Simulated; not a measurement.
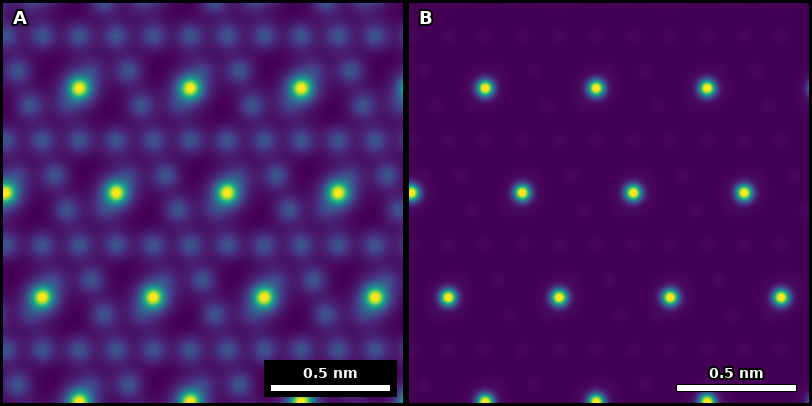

Two simulated images of the same area of AcB₁₂ (Fm-3m, No. 225) along [110], with a probe of 0.56 Å. One is incoherent Z contrast (Z^1.7 per atom), the other the projected potential of neutral atoms blurred by the probe (iDPC-like, thin sample). Brightness is counted from the darkest point of the image. Structure used: the geometry relaxed in a fixed cell with the program, DFT PBE, scalar-relativistic, plane waves, PAW; the starting structure was generated, so it need not be a known form of this composition.

Question: Which panel is which, and how can one tell?

Answer: B is the Z-contrast image and A the potential image. The columns of 2 B per repeat reach about 1 % of the brightest peak (1 Ac) in B but about 24 % in A, mainly since the potential grows much more slowly with atomic number. The B columns show clearly in A alone.

Run time: the PBE relaxation behind this (13 atoms in its input) took 20 s of wall time on 8 threads (processor not recorded). The program was a development build.
